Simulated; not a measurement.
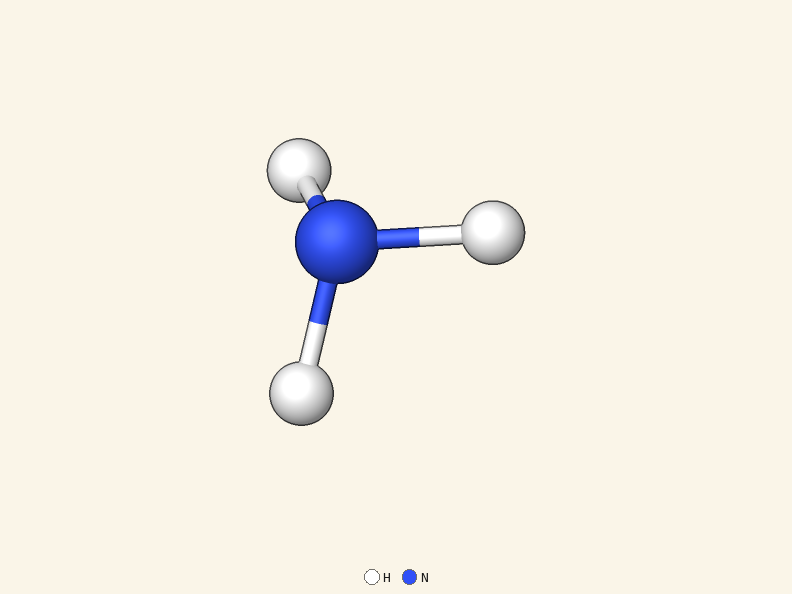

Sticks follow a distance rule. Harmonic vibrations computed with RKS PBE0-D4/def2-TZVP at a stationary point of the same level.

**Minimum or transition state?**

A minimum: no imaginary frequency, and the lowest mode lies at 1031 cm⁻¹.

**How many vibrational modes are there, and where do they lie?**

6 modes: 1031, 1670, 1670, 3502, 3631, 3631 cm⁻¹.

Time and hardware: a run of the PBE0-D4/def2-TZVP vibrational analysis behind this (4 atoms in its input) needed 1.6 s on 4 threads of Arm Neoverse V1. The host was shared with other jobs. The program was a development build.
